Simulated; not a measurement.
# La on Ni(111): the work function

The potential energy of an electron, averaged over planes parallel to the surface, for a clean slab of Ni(111) and one with La on its upper face (PBE). Zero is each slab's Fermi level.

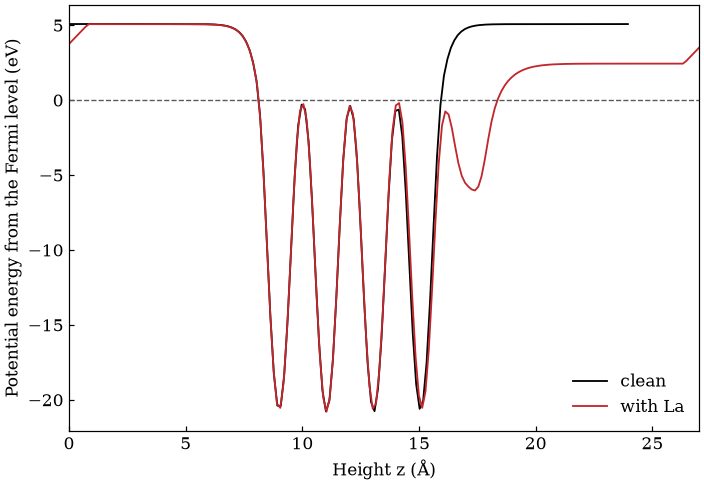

There is one La atom to 21.5 Å² of surface. La lowers the work function of the covered face from 5.07 to 2.44 eV; the bare lower face of the same slab stays at 5.07 eV. A drop means that the layer carries a dipole with its positive end outwards, of 0.31 e Å for each adsorbate. The slopes at the cell's edges are the counter-step of the dipole correction.

Unless a measurement is named, the values are calculated.

Measured cost of the runs behind these results (PBE, spin-polarised, cutoff 420 eV), all on 4 threads of Arm Neoverse V1, shared host:

| run | formula | atoms | k-mesh | wall time |
| --- | --- | --- | --- | --- |
| relaxation of atoms | Ni | 4 | 12×12×1 | 30 s |
| relaxation of atoms and DOS | LaNi16 | 17 | 6×6×1 | 17 min |
